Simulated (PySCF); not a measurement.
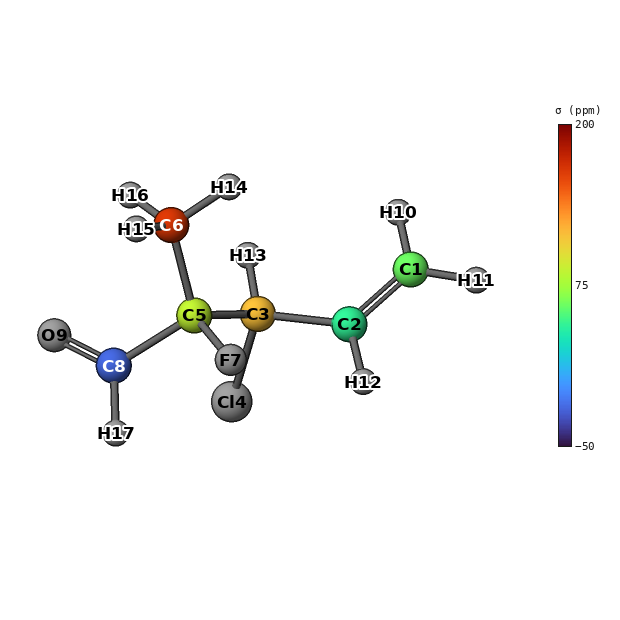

Atoms are coloured by their isotropic NMR shieldings (C only, the others grey). Geometry: an image of a reaction path computed with GFN2-xTB, not a minimum. Level of theory: GIAO PBE0/pcSseg-1 NMR shielding, non-relativistic, gas phase (PySCF 2.14.0).

Give the isotropic NMR shieldings of the C atoms atom by atom.

```json
{"atom": "C1", "σ (ppm)": "60.3"}
{"atom": "C2", "σ (ppm)": "44.2"}
{"atom": "C3", "σ (ppm)": "114.6"}
{"atom": "C5", "σ (ppm)": "86.5"}
{"atom": "C6", "σ (ppm)": "164.3"}
{"atom": "C8", "σ (ppm)": "−19.1"}
```

Time and hardware: the PBE0/pcSseg-1 NMR shielding run behind this (17 atoms in its input) took 26 s of wall time on one thread (processor not recorded).
